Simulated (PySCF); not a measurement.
# C4H12OSi2 (SMILES C=CCC[SiH2][SiH2]O): what the fields show

```xyz
19

C    -3.4660    0.2275   -0.4013
C    -2.3682   -0.2794    0.1280
C    -0.9866    0.2300   -0.1284
C    -0.1500   -0.8152   -0.8734
Si    1.6412   -0.2319   -1.1843
Si    2.7759    0.0743    0.7958
O     2.0655    1.4064    1.4181
H    -4.4420   -0.1842   -0.2058
H    -3.4349    1.0854   -1.0536
H    -2.4265   -1.1454    0.7766
H    -0.5037    0.4658    0.8240
H    -1.0343    1.1481   -0.7171
H    -0.1411   -1.7420   -0.2942
H    -0.6438   -1.0499   -1.8187
H     2.2955   -1.2676   -2.0023
H     1.5706    0.9670   -2.0365
H     4.2194    0.3246    0.6755
H     2.6669   -1.0110    1.7857
H     2.3521    1.8067    2.2346
```

Geometry: GFN2-xTB.

Computed with PBE0/pcSseg-1, SCF density, gas phase, non-relativistic (PySCF).

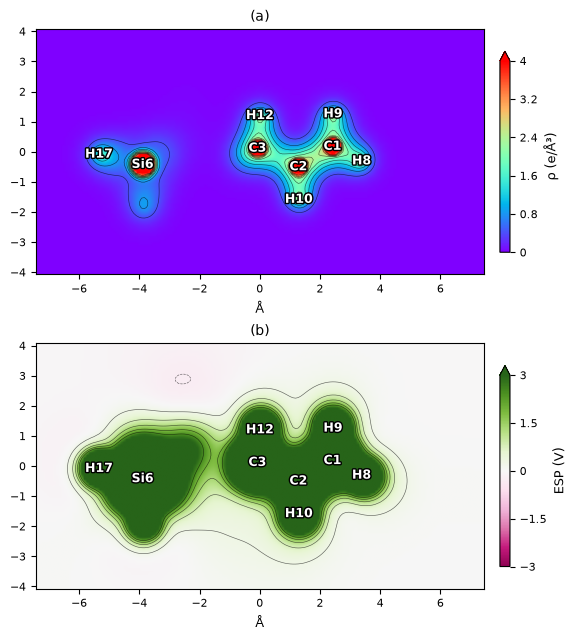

Figure 1. (a) total electron density; (b) electrostatic potential on the plane of atoms H8, C1 and H9.

Read the bonding off the picture.

Answer.
- The section cuts through C, Si and H sites.
- C–C (1.32 Å): the density is about 2.3 e/Å³ at the midpoint.
- C–C (1.49 Å): the density is about 1.7 e/Å³ at the midpoint.
- C–H (1.08 Å): ρ is about 2 e/Å³ halfway.
- The potential has no marked negative region in this plane.

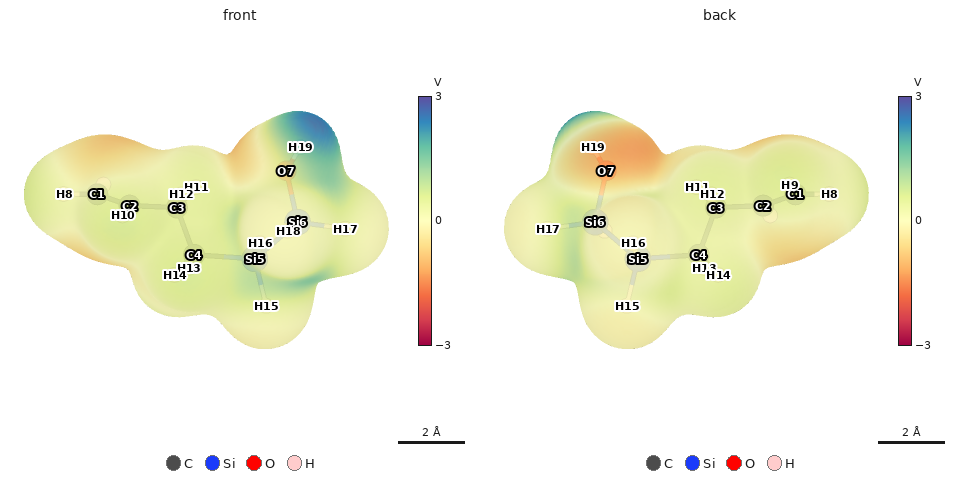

Figure 2. The electrostatic potential painted on the density surface at 0.002 e/bohr³, seen from the front and from behind; red is negative and blue positive.

Describe the electrostatic potential map.

Answer. The most negative region (about −1.3 V) lies over O7, the most positive (about +2.5 V) over H19. O7 is a likely acceptor of a hydrogen bond.

What dipole moment does the calculation give?

Answer. Its dipole moment is 1.27 D.

Cost: the PBE0/pcSseg-1 NMR shielding run behind this (19 atoms in its input) took 72 s on one thread of Arm Neoverse N1, with a peak memory of 0.85 GiB. The host was shared with other jobs.
